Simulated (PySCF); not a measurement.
C$_{4}$H$_{10}$F$_{2}$Si (TMS-CHF2)

```yaml
atoms:
  - { symbol: C, position_ang: [0.6819, 0.1899, -1.7832] }
  - { symbol: Si, position_ang: [-0.0594, -0.0071, -0.0707] }
  - { symbol: C, position_ang: [-0.2164, -1.8101, 0.4120] }
  - { symbol: C, position_ang: [-1.6921, 0.9015, 0.0974] }
  - { symbol: C, position_ang: [1.1734, 0.7695, 1.1866] }
  - { symbol: F, position_ang: [0.6717, 0.6524, 2.4528] }
  - { symbol: F, position_ang: [2.3548, 0.0820, 1.1453] }
  - { symbol: H, position_ang: [0.0551, -0.3052, -2.5416] }
  - { symbol: H, position_ang: [1.6846, -0.2629, -1.8238] }
  - { symbol: H, position_ang: [0.7746, 1.2503, -2.0658] }
  - { symbol: H, position_ang: [0.7659, -2.3049, 0.3729] }
  - { symbol: H, position_ang: [-0.9013, -2.3484, -0.2615] }
  - { symbol: H, position_ang: [-0.6005, -1.9017, 1.4395] }
  - { symbol: H, position_ang: [-2.0540, 0.8553, 1.1361] }
  - { symbol: H, position_ang: [-2.4603, 0.4503, -0.5503] }
  - { symbol: H, position_ang: [-1.5977, 1.9620, -0.1842] }
  - { symbol: H, position_ang: [1.4127, 1.8393, 1.0286] }
```

Geometry: PBE0-D3(BJ)/def2-SVP.

Level of theory: PBE0/pcSseg-1, SCF density, in a chloroform solvent model, non-relativistic (PySCF).

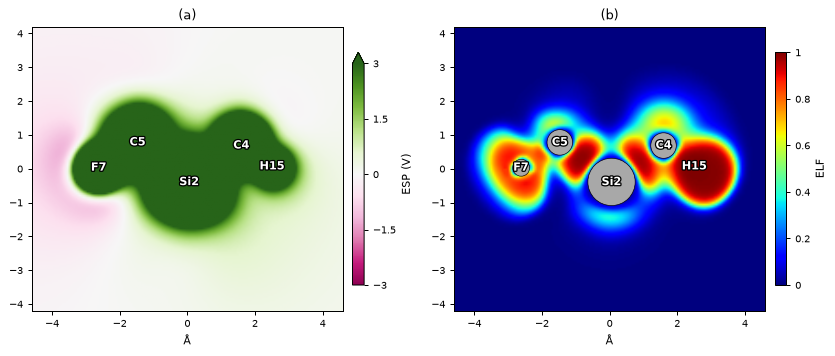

Figure 1. (a) molecular electrostatic potential; (b) electron localisation function on the plane of atoms C4, Si2 and C5. Grey discs cover the atomic cores in the ELF map.

Question: What do the fields say about this system?

Answer: Atoms in the plane: Si, C, F and H.
C–F (1.37 Å): the ELF peaks at about 0.85 between the atoms (a polar covalent bond).
C–Si (1.88 Å): the ELF peaks at about 0.95 between the atoms (localised, covalent bonding).
C–H (1.10 Å): the ELF climbs to about 1 towards the hydrogen, as it does in any bond to H; a covalent bond by its length.
C–Si (1.92 Å): the ELF peaks at about 1 between the atoms, as expected for a shared electron pair.
The ELF also peaks beside F7, away from the bonds: lone-pair regions.
In this plane, outside the dense part of the molecule, the potential is most negative (−1.2 V) near F7.

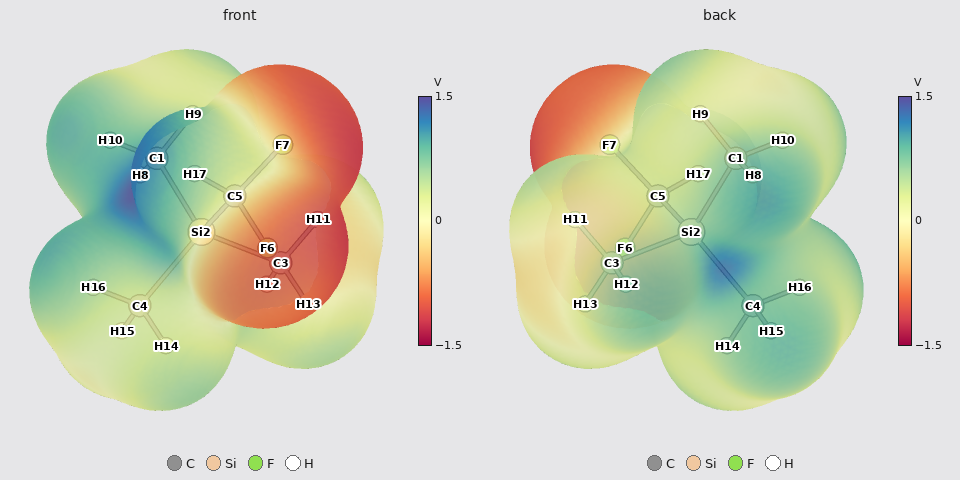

Figure 2. The electrostatic potential painted on the density surface at 0.002 e/bohr³, seen from the front and from behind; the colour scale runs from red (negative) to blue (positive).

Question: Where is the surface potential most negative and most positive?

Answer: The most negative region (about −1.2 V) lies over F6 and F7, the most positive (about +1.3 V) over Si2 and H17.

Time and hardware: the PBE0/pcSseg-1 NMR shielding run behind this (17 atoms in its input) took 30 s of wall time on one thread of Arm Neoverse V1, with a peak memory of 1 GiB. The host was shared, so the time is rough.
